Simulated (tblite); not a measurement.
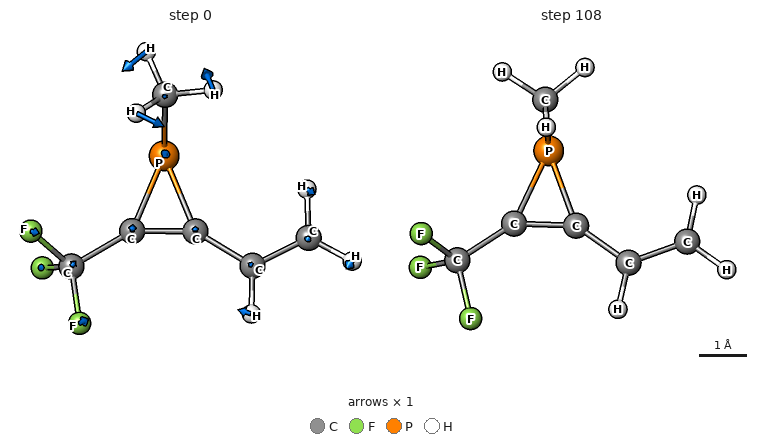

The structure of C$_{6}$H$_{6}$F$_{3}$P before (left) and after (right) a relaxation, at one scale. The blue arrows give the displacements, at their true length.

A ball-and-stick model, seen face on.

Method: GFN2-xTB geometry optimisation, gas phase (tblite). 

### What changed between the two?

The energy falls by 0.607 eV in 108 geometry steps. An H atom moves most after the best rigid fit: 0.77 Å. Largest moves by element: H 0.77 Å, F 0.29 Å, P 0.24 Å, C 0.18 Å. Among the contacts that change: C–F 1.403 → 1.344 Å, C–C 1.517 → 1.467 Å, C–C 1.450 → 1.423 Å, C–C 1.350 → 1.324 Å. Among the angles between lasting bonds that change: C–P–C 113.6° → 100.8°, C–P–C 111.6° → 101.1°, C–C–F 104.3° → 112.8°. Among other motions, torsion angles change about C–P by about 45°.

Cost: the GFN2-xTB geometry optimisation behind this (16 atoms in its input) took 0.89 s of wall time on one thread of Intel Xeon Platinum 8488C, with a peak memory of 0.18 GiB. The host was shared, so the time is rough.
